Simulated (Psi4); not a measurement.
# SCAN/def2-TZVPD (density fitting with cc-pvtz-jkfit, sweep point 4) run of C2H2P− (SMILES C#C[PH-])

Aim: the vertical ionisation energy of C2H2P− at SCAN/def2-TZVPD (density fitting with cc-pvtz-jkfit, sweep point 4), from 2 runs. 

The results are computed with Psi4 1.11.

3 further runs of the same task are left out: 3 that didn't finish.

## 1. Starting point

The species is C2H2P− (5 atoms), meant as a singlet with charge -1. As SMILES, `C#C[PH-]`. The shape is that of a GFN2-xTB optimisation.

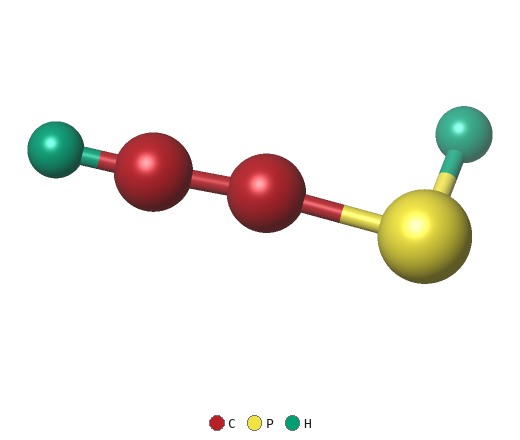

The structure, seen from a chosen angle (carbon red, phosphorus yellow, hydrogen teal).

## 2. The energy at SCAN/def2-TZVPD (density fitting with cc-pvtz-jkfit, sweep point 4)

job.dat

```
memory 1600 mb

molecule mol {
  -1 1
  C     -1.110730    -0.608500    -0.001080
  C      0.025550    -0.199150     0.075260
  P      1.691230     0.230500     0.271370
  H     -2.112640    -0.917420    -0.100660
  H      1.506590     1.494580    -0.244890
  symmetry c1
}

set basis def2-TZVPD
set puream true
set scf_type df
set dft_radial_points 99
set dft_spherical_points 590
set df_basis_scf cc-pvtz-jkfit

result, w = energy("scan", return_wfn=True)
```

Run with:

```console
$ psi4 -i job.dat -o job.out -n 1
```

job.out:

```text
[...]
  Running in c1 symmetry.
[...]
  Nuclear repulsion =   74.092676251280196
[...]
  Multiplicity = 1
[...]
  Nalpha       = 15
  Nbeta        = 15
[...]
    Number of basis functions: 135
[...]
   @DF-RKS iter   1:  -418.19606418001217   -6.87671e-02   7.28281e-03 DIIS/ADIIS
[...]
   @DF-RKS iter  11:  -418.73315260443735   -2.29083e-08   2.77425e-07 DIIS
[...]
    Orbital Energies [Eh]
    ---------------------
    Doubly Occupied:
       1A    -76.527556     2A     -9.838610     3A     -9.814796
       4A     -6.219517     5A     -4.367209     6A     -4.363185
       7A     -4.359454     8A     -0.519064     9A     -0.386557
      10A     -0.298651    11A     -0.172044    12A     -0.093435
      13A     -0.082036    14A     -0.032060    15A      0.046912
[...]
  @DF-RKS Final Energy:  -418.73315260443735
   => Energetics <=
    Nuclear Repulsion Energy =             74.0926762512801957
    One-Electron Energy =                -729.1955783049912725
    Two-Electron Energy =                 271.3671647768777575
    DFT Exchange-Correlation Energy =     -34.9974153276040454
    Empirical Dispersion Energy =           0.0000000000000000
    VV10 Nonlocal Energy =                  0.0000000000000000
    Total Energy =                       -418.7331526044373504
[...]
 Multipole Moments:
 ------------------------------------------------------------------------------------
     Multipole            Electronic (a.u.)      Nuclear  (a.u.)        Total (a.u.)
 ------------------------------------------------------------------------------------
 L = 1.  Multiply by 2.5417464519 to convert [e a0] to [Debye]
 Dipole X            :          2.1918138           -2.7734826           -0.5816688
 Dipole Y            :         -0.3879005            0.3620123           -0.0258883
 Dipole Z            :          0.6096325           -0.7235352           -0.1139027
 Magnitude           :                                                    0.5932812
[...]
```

Run time: 23 s. Hardware: 1 thread of AMD EPYC 9R45 (Zen 5), shared host; peak memory 1.1 GiB.

## 3. Doublet neutral C2H2P

c2h2p.dat

```
memory 1.6 GB

molecule system {
  0 2
  C     -1.110730    -0.608500    -0.001080
  C      0.025550    -0.199150     0.075260
  P      1.691230     0.230500     0.271370
  H     -2.112640    -0.917420    -0.100660
  H      1.506590     1.494580    -0.244890
  symmetry c1
}

set {
  basis def2-TZVPD
  reference uks
  puream true
  scf_type df
  dft_radial_points 99
  dft_spherical_points 590
  df_basis_scf cc-pvtz-jkfit
  maxiter 150
}

e_tot, wfn = energy('scan', return_wfn=True)
```

Run with:

```console
$ psi4 c2h2p.dat c2h2p.out -n 1
```

c2h2p.out:

```text
[...]
  Running in c1 symmetry.
[...]
  Nuclear repulsion =   74.092676251280196
[...]
  Multiplicity = 2
[...]
  Nalpha       = 15
  Nbeta        = 14
[...]
    Number of basis functions: 135
[...]
   @DF-UKS iter   1:  -418.30211456902248   -1.74817e-01   6.26548e-03 ADIIS/DIIS
[...]
   @DF-UKS iter  13:  -418.68515306000279   -8.52529e-08   6.71270e-07 DIIS
[...]
   @S^2 Observed:                7.828281840E-01
[...]
    Orbital Energies [Eh]
    ---------------------
    Alpha Occupied:
       1A    -76.799864     2A    -10.055422     3A    -10.053026
       4A     -6.488738     5A     -4.637875     6A     -4.634891
       7A     -4.630495     8A     -0.746490     9A     -0.637055
      10A     -0.516447    11A     -0.407295    12A     -0.324320
      13A     -0.314291    14A     -0.259498    15A     -0.220578
    Alpha Virtual:
      16A     -0.026620    17A     -0.000313    18A      0.014387
      19A      0.025545    20A      0.049154    21A      0.064949
      22A      0.098452    23A      0.102871    24A      0.130843
      25A      0.139636    26A      0.142321    27A      0.162828
[...]
  @DF-UKS Final Energy:  -418.68515306000279
   => Energetics <=
    Nuclear Repulsion Energy =             74.0926762512801957
    One-Electron Energy =                -722.1602448111768808
    Two-Electron Energy =                 264.1566016298046975
    DFT Exchange-Correlation Energy =     -34.7741861299108166
    Empirical Dispersion Energy =           0.0000000000000000
    VV10 Nonlocal Energy =                  0.0000000000000000
    Total Energy =                       -418.6851530600027900
[...]
 Multipole Moments:
 ------------------------------------------------------------------------------------
     Multipole            Electronic (a.u.)      Nuclear  (a.u.)        Total (a.u.)
 ------------------------------------------------------------------------------------
 L = 1.  Multiply by 2.5417464519 to convert [e a0] to [Debye]
 Dipole X            :          2.4342401           -2.7734826           -0.3392424
 Dipole Y            :         -0.2628720            0.3620123            0.0991403
 Dipole Z            :          0.6146966           -0.7235352           -0.1088386
 Magnitude           :                                                    0.3698109
[...]
```

It took 45 s on 1 thread of AMD EPYC 9R45 (Zen 5), shared host; peak memory 1.1 GiB.

## 4. Outcome

Level: SCAN/def2-TZVPD (density fitting with cc-pvtz-jkfit, sweep point 4).

| quantity | value |
| --- | --- |
| singlet C2H2P−: total energy | -418.73315 Eh |
| singlet C2H2P−: HOMO energy | 1.28 eV |
| singlet C2H2P−: LUMO energy | 4.38 eV |
| singlet C2H2P−: HOMO–LUMO gap (to an unbound level, set by the basis) | 3.10 eV |
| doublet neutral C2H2P: total energy | -418.68515 Eh |
| doublet neutral C2H2P: dipole moment | 0.94 D |
| doublet neutral C2H2P: HOMO energy (highest over α and β) | -6.00 eV |
| doublet neutral C2H2P: LUMO energy (lowest over α and β) | -3.84 eV |
| doublet neutral C2H2P: ⟨S²⟩ | 0.783 |
| vertical detachment energy (to the doublet neutral) | 1.306 eV |

In words: The vertical ionisation energy comes to 1.31 eV (30 kcal/mol). The negative HOMO energy of the first species, -1.28 eV, lies 2.58 eV below that difference. The HOMO (singlet C2H2P−) lies at positive energy, 1.28 eV, as semi-local functionals often give for anions; only total energies tell whether the electron is bound.
